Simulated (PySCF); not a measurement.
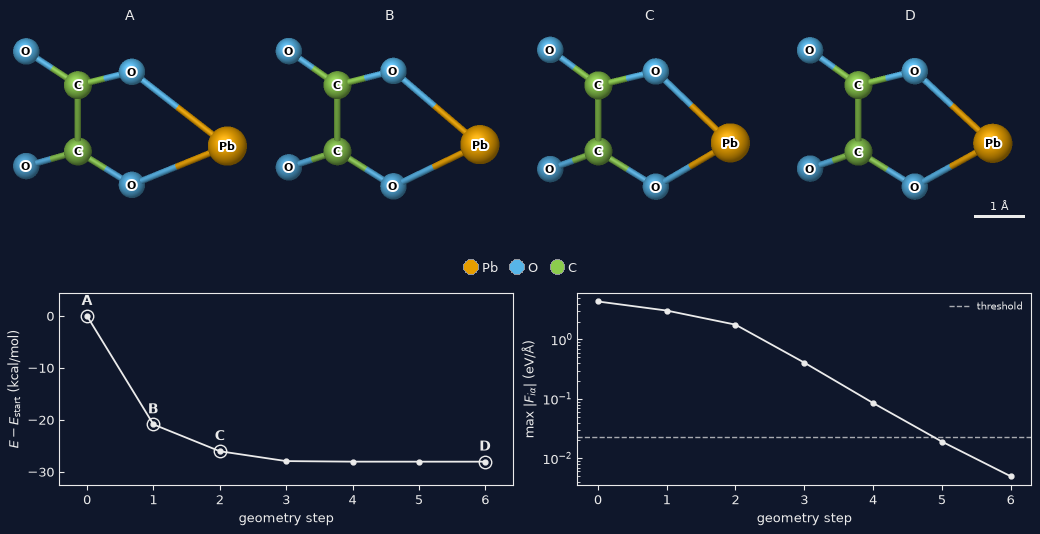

Frames of a relaxation of PbC₂O₄, marked on the history of the run. A ball-and-stick model, seen at a tilt.

Level of theory: PySCF, RKS PBE0, Pb def2-SVP with ECP60, O def2-SVP, C def2-SVP; non-relativistic Hamiltonian with scalar-relativistic core potentials; density fitting.

The input:
```
mol = gto.M(atom='''
Pb     0.00000     0.00000    -0.94102
O      1.33000    -0.00000     1.09268
O     -1.33000     0.00000     1.09268
C      0.78000    -0.00000     2.24268
C     -0.78000     0.00000     2.24268
O      1.35000    -0.00000     3.34268
O     -1.35000     0.00000     3.34268''',
    basis={'Pb': 'def2-SVP', 'O': 'def2-SVP', 'C': 'def2-SVP'},
    ecp={'Pb': 'def2-SVP'},
    charge=0, spin=0)
mf = dft.RKS(mol, xc='PBE0')
mf.grids.atom_grid = (50, 194)  # f atoms: at least (60, 302), unpruned
mf = mf.density_fit()  # Pb def2-universal-JKFIT, O def2-universal-JKFIT, C def2-universal-JKFIT
mf.conv_tol = 1e-08; mf.max_cycle = 55
mf.kernel(dm0)
# quasi-Newton relaxation in Cartesian coordinates to a largest gradient under 0.00045 Eh/bohr, steps kept in the point group
```

Run as
```bash
OMP_NUM_THREADS=2 python run.py
```

> Describe the path.

The largest move after the best rigid fit is that of Pb1, 0.31 Å. Largest moves by element: Pb 0.31 Å, O 0.09 Å, C 0.01 Å. Among the contacts that change: Pb1–O2 2.430 → 2.145 Å, O2–C4 1.275 → 1.331 Å, C4–O6 1.239 → 1.197 Å, C4–C5 1.560 → 1.566 Å. Among the angles between lasting bonds that change: O2–Pb1–O3 66.4° → 78.5°, Pb1–O3–C5 121.3° → 115.1°, O3–C5–O7 127.0° → 123.8°. Over 6 geometry steps the energy falls by 28.0 kcal/mol. The largest force component goes from 4.4 to 0.005 eV/Å. From step 0 to 1: Pb1 moves most (0.16 Å), energy −20.9 kcal/mol. From step 1 to 2: Pb1 moves most (0.20 Å), energy −5.16 kcal/mol. From step 2 to 6: Pb1 moves most (0.05 Å), energy −2.01 kcal/mol.

The PySCF run behind this (7 atoms in its input) took 26 s of wall time on 2 threads of Arm Neoverse V1. The host was shared with other jobs.
